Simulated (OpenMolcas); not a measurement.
# Single-point calculation, with input and output: PH2 (part 1 of 2)

PH2, multiplicity 2, SMILES [PH2], computed with HF/ANO-RCC-VDZ, ROHF, DKH2 (OpenMolcas 26.06).

The geometry comes from this level: PBE0-D4/def2-TZVP.

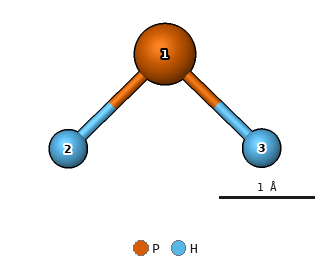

**Figure 1.** The structure as given in the input (ball-and-stick view, seen on its broad side; atoms are numbered from 1 in the order of the input).

**The input**
```
* H2P Hartree-Fock
>>> EXPORT MOLCAS_PRINT=2

&GATEWAY
 XBAS
 P.ANO-RCC-VDZ
 H.ANO-RCC-VDZ
 End of Basis
 ZMAT
 P1
 H2 1 1.423928
 H3 1 1.423924 2 91.49995
 End of ZMAT

&SEWARD
 RELATIVISTIC=R02E00

&SCF
 UHF
 SPIN=2
 PRORBITALS=1 1

&RASSCF
 FILEORB=$Project.UnaOrb
 SPIN=2
 NACTEL=1 0 0
 INACTIVE=8
 RAS2=1
 OUTORBITALS=Canonical
 ORBLISTING=Nothing
```

Run on 1 thread of Arm Neoverse V2, 24 GiB of memory available, shared host.

Launched with:
```bash
export MOLCAS_MEM=1860
pymolcas step1.input > step1.log
```

**The program's output**
```
--- Start Module: gateway ---

                                              &GATEWAY

                       available to each process: 1.9 GB of memory, 1 thread

++    Symmetry information:
      ---------------------

                    Character Table for C1

                             E
                    a        1  x, y, xy, Rz, z, xz, Ry, yz, Rx, I
--

++    Basis set information:
      ----------------------

      Basis set label: P.ANO-RCC...4S3P.

      Electronic valence basis set:
      ------------------
      Associated Effective Charge  15.000000 au
      Associated Actual Charge     15.000000 au
      Nuclear Model: Point charge

      Shell  nPrim  nBasis  Cartesian Spherical Contaminant
         s      17       4        X
         p      12       3        X

      Basis set label: H.ANO-RCC...2S.

      Electronic valence basis set:
      ------------------
      Associated Effective Charge   1.000000 au
      Associated Actual Charge      1.000000 au
      Nuclear Model: Point charge

      Shell  nPrim  nBasis  Cartesian Spherical Contaminant
         s       8       2        X
--

++    Molecular structure info:
      -------------------------

                    ************************************************
                    **** Cartesian Coordinates / bohr, angstrom ****
                    ************************************************

     Center  Label                x              y              z                     x              y              z
        1      P1               0.000000       0.000000       0.000000              0.000000       0.000000       0.000000
        2      H2               0.000000       0.000000       2.690834              0.000000       0.000000       1.423928
        3      H3               2.689904       0.000000      -0.070435              1.423436       0.000000      -0.037273

                    ***************************************
                    *    InterNuclear Distances / bohr    *
                    ***************************************

               1 P1            2 H2            3 H3
    1 P1       0.000000
    2 H2       2.690834        0.000000
    3 H3       2.690826        3.854892        0.000000

                    *******************************************
                    *    InterNuclear Distances / angstrom    *
                    *******************************************

               1 P1            2 H2            3 H3
    1 P1       0.000000
    2 H2       1.423928        0.000000
    3 H3       1.423924        2.039921        0.000000

                    **************************************
                    *    Valence Bond Angles / degree    *
                    **************************************
                          Atom centers                 Phi
                      2 H2       1 P1       3 H3        91.50
--

            Nuclear Potential Energy             11.40838629 au

--- Stop Module: gateway /rc=_RC_ALL_IS_WELL_ ---

--- Start Module: seward ---

                                              &SEWARD

                       available to each process: 1.9 GB of memory, 1 thread

               SEWARD will generate:
                  Multipole Moment integrals up to order  2
                  Kinetic Energy integrals
                  Nuclear Attraction integrals (point charge)
                  One-Electron Hamiltonian integrals
                  Velocity integrals
                  Relativistic Douglas-Kroll-Hess integrals:
                    - Parametrization         : EXP
                    - DKH order of Hamiltonian: 2
                    - DKH order of Properties : 0
                         - multipole moment operators
                         - electric potential operators
                         - contact operators
                  Orbital angular momentum around (  0.0822   0.0000   0.0801 )
                  Velocity quadrupole around (  0.0822   0.0000   0.0801 )
                  Atomic mean-field integrals
                  Two-Electron Repulsion integrals

                   Integrals are discarded if absolute value <: 1.00E-14
                   Integral cutoff threshold is set to       <: 1.00E-16

            Nuclear Potential Energy             11.40838629 au

      Basis set specifications :
      Symmetry species         a
      Basis functions           17

--- Stop Module: seward /rc=_RC_ALL_IS_WELL_ ---

--- Start Module: scf ---

                                                &SCF

                       available to each process: 1.9 GB of memory, 1 thread

++    Input section:
      --------------

      Header of the integral files:

      Cartesian coordinates in angstrom:
      -----------------------------------------------------
      No.  Label        X            Y            Z
      -----------------------------------------------------
       1   P1         0.00000000   0.00000000   0.00000000
       2   H2         0.00000000   0.00000000   1.42392800
       3   H3         1.42343609   0.00000000  -0.03727274
      -----------------------------------------------------
      Nuclear repulsion energy =   11.40838629
--

++    Orbital specifications:
      -----------------------

      Symmetry species               1
                                     a
      Frozen orbitals                0
      Occupied orbitals alpha        9
      Occupied orbitals beta         8
      Secondary orbitals alpha       8
      Secondary orbitals beta        9
      Deleted orbitals               0
      Total number of orbitals      17
      Number of basis functions     17
--

      Molecular charge                           0.000

++    Optimization specifications:
      ----------------------------

      SCF Algorithm: Conventional USCF
      D(i)-D(i-1) density differences are used
      Number of density matrices in core                 5
      Maximum number of NDDO SCF iterations            400
      Maximum number of HF SCF iterations              400
      Threshold for SCF energy change             1.00E-09
      Threshold for density matrix                1.00E-04
      Threshold for Fock matrix                   1.50E-04
      Threshold for linear dependence             1.00E-09
      Threshold at which DIIS is turned on        1.50E-01
      Maximum depth in the DIIS procedure                5
      Maximum depth in the BFGS Hessian update          30
      Threshold at which QNR/C2DIIS is turned on  7.50E-02
      Threshold for Norm(delta) (QNR/C2DIIS)      1.00E-03
      All orbitals punched on: UHFORB
--

      Input vectors read from INPORB
      Orbital file label: *Guess orbitals

++ Convergence information
                               UHF SCF        iterations: Energy and convergence statistics

Iter     Tot. SCF        One-elec.       Two-elec.     Energy      Max Dij or  Max Fij      DNorm      TNorm      AccCon     Time
         Energy          Energy          Energy        Change      Delta Norm                                                in Sec.
   1  -342.594867693  -495.023213153   141.019959166   0.00E+00    1.92E-01*   2.80E-01*    5.73E+00   5.86E+01   None         0.
   2  -342.653099741  -496.460504303   142.399018269  -5.82E-02*   4.39E-02*   1.68E-02*    7.16E-01   5.88E+01   EDIIS        0.
   3  -342.655568660  -496.281466831   142.217511878  -2.47E-03*   1.23E-02*   7.50E-03*    2.22E-01   5.88E+01   c2DIIS       0.
   4  -342.655892831  -496.316692240   142.252413116  -3.24E-04*   1.16E-02*   2.08E-03*    4.72E-02   5.88E+01   QNRc2DIIS    0.
   5  -342.655934722  -496.297768006   142.233446991  -4.19E-05*   2.30E-02*   1.30E-03*    2.18E-02   5.88E+01   QNRc2DIIS    0.
   6  -342.655970749  -496.295786402   142.231429360  -3.60E-05*   3.15E-03*   5.58E-04*    4.64E-02   5.88E+01   QNRc2DIIS    0.
   7  -342.655972676  -496.296659570   142.232300602  -1.93E-06*   3.59E-03*   3.94E-04*    6.80E-03   5.88E+01   QNRc2DIIS    0.
   8  -342.655973697  -496.299339348   142.234979358  -1.02E-06*   1.52E-04    2.58E-05     7.30E-03   5.88E+01   QNRc2DIIS    0.
   9  -342.655973700  -496.299292522   142.234932529  -3.17E-09*   2.37E-05    3.29E-06     2.40E-04   5.88E+01   QNRc2DIIS    0.
  10  -342.655973700  -496.299305977   142.234945984  -1.04E-10    1.19E-05    1.57E-06     4.04E-05   5.88E+01   QNRc2DIIS    0.

       Convergence after  10 Iterations
--

 *****************************************************************************************************************************
 *                                             SCF/KS-DFT Program, Final results                                             *
 *                                                       Final Results                                                       *
 *****************************************************************************************************************************

::    Total SCF energy                               -342.6559737002
      One-electron energy                            -496.2993059768
      Two-electron energy                             142.2349459838
      Nuclear repulsion energy                         11.4083862928
      Kinetic energy (interpolated)                   347.8981389587
      Virial theorem                                    0.9849318962
      Total spin, S(S+1)                                0.7573385137
      Total spin, S                                     0.5036625497
      Max non-diagonal density matrix element           0.0000067560
      Max non-diagonal Fock matrix element              0.0000009625

      All orbitals with orbital energies smaller than  E(LUMO)+0.5 are printed

++    Molecular orbitals:
      -------------------

      Title: UHF orbitals (alpha)

      Molecular orbitals for symmetry species 1: a

          Orbital            1         2         3         4         5         6         7         8         9        10
          Energy          -80.1891   -7.5538   -5.4191   -5.4072   -5.4051   -0.8794   -0.5247   -0.4302   -0.3793    0.0809
          Occ. No.          1.0000    1.0000    1.0000    1.0000    1.0000    1.0000    1.0000    1.0000    1.0000    0.0000

          Orbital           11        12        13        14        15        16
          Energy            0.1498    0.2795    0.3181    0.3223    0.5094    0.5575
          Occ. No.          0.0000    0.0000    0.0000    0.0000    0.0000    0.0000

--

++    Static properties:
      ------------------

      LoProp Charges per center

                   P1       H2       H3
      Nuclear     15.0000   1.0000   1.0000
      Electronic -14.9807  -1.0096  -1.0096

      Total        0.0193  -0.0096  -0.0096
--

      All orbitals with orbital energies smaller than  E(LUMO)+0.5 are printed

++    Molecular orbitals:
      -------------------

      Title: UHF orbitals (beta)

      Molecular orbitals for symmetry species 1: a

          Orbital            1         2         3         4         5         6         7         8         9        10
          Energy          -80.1817   -7.5451   -5.4013   -5.3999   -5.3866   -0.8076   -0.5208   -0.3986    0.0209    0.0884
          Occ. No.          1.0000    1.0000    1.0000    1.0000    1.0000    1.0000    1.0000    1.0000    0.0000    0.0000

          Orbital           11        12        13        14
          Energy            0.1604    0.2840    0.3266    0.4005
          Occ. No.          0.0000    0.0000    0.0000    0.0000

--

++    Molecular charges:
      ------------------

      Mulliken charges per centre and basis function type
      ---------------------------------------------------
```

Time and hardware: the OpenMolcas run behind this (3 atoms in its input) needed 2.5 s (wall time) on one thread of Arm Neoverse V2. The machine was shared with other jobs.
